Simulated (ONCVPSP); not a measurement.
Pseudopotential generation for Bi

- system: bismuth (Bi, Z = 83), core [Xe] 4f14 5d10, reference valence 6s2 6p2.75 (an ion of charge +0.25), valence charge 5.
- method: ONCV potential, PBE, non-relativistic, made with ONCVPSP 4.0.1

### Input file
```
# ATOM AND REFERENCE CONFIGURATION
# atsym  z   nc   nv     iexc    psfile
  Bi 83.00   13    2        4      upf
#
#   n    l    f
    1    0    2.00
    2    0    2.00
    2    1    6.00
    3    0    2.00
    3    1    6.00
    3    2   10.00
    4    0    2.00
    4    1    6.00
    4    2   10.00
    4    3   14.00
    5    0    2.00
    5    1    6.00
    5    2   10.00
    6    0    2.00
    6    1    2.75
#
# PSEUDOPOTENTIAL AND OPTIMIZATION
# lmax
    2
#
#   l,   rc,      ep,       ncon, nbas, qcut
    0    2.00    0.00    4    7    2.50
    1    2.40    0.00    4    7    3.60
    2    2.00    0.20    4    9    4.20
#
# LOCAL POTENTIAL
# lloc, lpopt,  rc(5),   dvloc0
    0    5    2.00    0.00
#
# VANDERBILT-KLEINMAN-BYLANDER PROJECTORs
# l, nproj, debl
    0    0    3.80
    1    2    1.60
    2    2    0.80
#
# MODEL CORE CHARGE
# icmod, fcfact, rcfact
    0    0.00    0.00
#
# LOG DERIVATIVE ANALYSIS
# epsh1, epsh2, depsh
   -2.00    5.00    0.02
#
# OUTPUT GRID
# rlmax, drl
    6.00    0.01
#
# TEST CONFIGURATIONS
# ncnf
    4
# nvcnf
#   n    l    f
    2
    6    0    2.00
    6    1    3.00
#
    2
    6    0    2.00
    6    1    2.00
#
    2
    6    0    2.00
    6    1    1.00
#
    2
    6    0    1.00
    6    1    3.00
#
```

The log's header says scalar-relativistic, as this program prints it for non-relativistic runs too.

Launched with:
```bash
oncvpspnr.x < Bi.dat > Bi.out
```

### Log (extracts)
```
ONCVPSP  (Optimized Norm-Conservinng Vanderbilt PSeudopotential)
scalar-relativistic version 4.0.1

#   n    l    f        energy (Ha)
    1    0    2.00    -2.9775984E+03
    2    0    2.00    -5.0327793E+02
    2    1    6.00    -4.8489792E+02
    3    0    2.00    -1.2073987E+02
    3    1    6.00    -1.1196954E+02
    3    2   10.00    -9.5599474E+01
    4    0    2.00    -2.7184359E+01
    4    1    6.00    -2.3313244E+01
    4    2   10.00    -1.6158609E+01
    4    3   14.00    -6.4385608E+00
    5    0    2.00    -4.6811522E+00
    5    1    6.00    -3.3612761E+00
    5    2   10.00    -1.2048399E+00
    6    0    2.00    -4.8049617E-01
    6    1    2.75    -2.3267640E-01

Reference configufation results
  iterations    24
  all-electron total energy (Ha)   -2.00992048D+04

Begin loop to  construct optimized pseudo wave functions
and semi-local pseudopoentials for all angular momenta

Calculating optimized projector #   1

 for l=   0

    Fraction of norm inside rc  0.315652
    Optimizing pswf for qcut=   2.50 a_B^-1,  ecut=   3.13 Ha
    Residual kinetic energy error=  1.88D-02 Ha

    Energy error per electron        Cutoff
         Ha          eV             Ha
         0.01000     0.27211        3.83
         0.00100     0.02721       15.72
         0.00010     0.00272       24.43
         0.00001     0.00027       28.52

   Wellstate for l =  1  n =  8
     eigenvalue =   1.3673
     asymptotic potential =   1.8673
     half-point radius =  5.1974

Calculating optimized projector #   1

 for l=   1

    Fraction of norm inside rc  0.307350
    Optimizing pswf for qcut=   3.61 a_B^-1,  ecut=   6.50 Ha
    Residual kinetic energy error=  2.44D-04 Ha

    Energy error per electron        Cutoff
         Ha          eV             Ha
         0.01000     0.27211        2.78
         0.00100     0.02721        5.34
         0.00010     0.00272        8.72
         0.00001     0.00027       21.23

Calculating optimized projector #   2

 for l=   1

    Fraction of norm inside rc  0.128600
    Optimizing pswf for qcut=   3.61 a_B^-1,  ecut=   6.50 Ha
    Residual kinetic energy error=  1.44D-03 Ha

    Energy error per electron        Cutoff
         Ha          eV             Ha
         0.01000     0.27211        4.88
         0.00100     0.02721        7.51
         0.00010     0.00272       30.53
         0.00001     0.00027       37.23

   Wellstate for l =  2  n =  6
     eigenvalue =   0.2000
     asymptotic potential =   0.7000
     half-point radius =  4.9842

   Wellstate for l =  2  n =  7
     eigenvalue =   1.0000
     asymptotic potential =   1.5000
     half-point radius =  4.9125

Calculating optimized projector #   1

 for l=   2

    Fraction of norm inside rc  0.066101
    Optimizing pswf for qcut=   4.21 a_B^-1,  ecut=   8.86 Ha
    Residual kinetic energy error=  5.47D-01 Ha
 ERROR pspot:  first pseudo wave function has node,          program will stop
 ERROR pspot: try changing psp parameters for this l
```

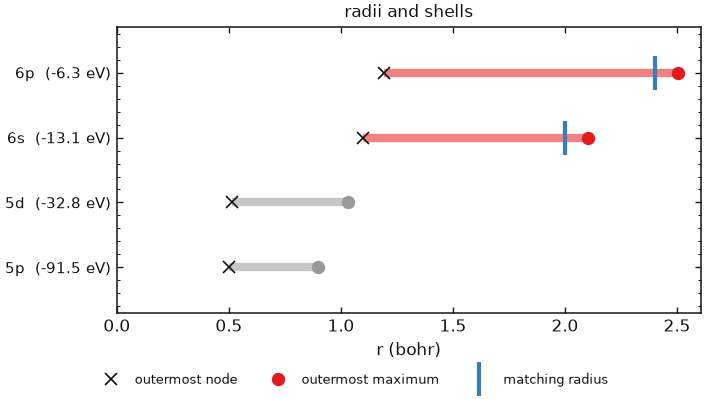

*Outer shells of the all-electron reference atom: each bar runs from the outermost node (or the nucleus) to the outermost maximum of u(r); the tick is the radius chosen for the pseudo-wave. Shells without a tick have no pseudo-wave of their own. Levels, nodes and maxima are from ld1.x, non-relativistic.*

- Radii against the shells: 6s: 2.00 bohr, between node and maximum; 6p: 2.40 bohr, between node and maximum.

### What the run reported

- outcome: ended with an error
- hardware: 1 CPU thread, shared host
- wall time: 1.2 s

### What went wrong

The generator stopped with the message “ERROR pspot: first pseudo wave function has node, program will stop”. In words: the optimised pseudo-wave of the first projector has a node, so the radial equation cannot be inverted for a potential. It was at work on the d channel when it stopped.
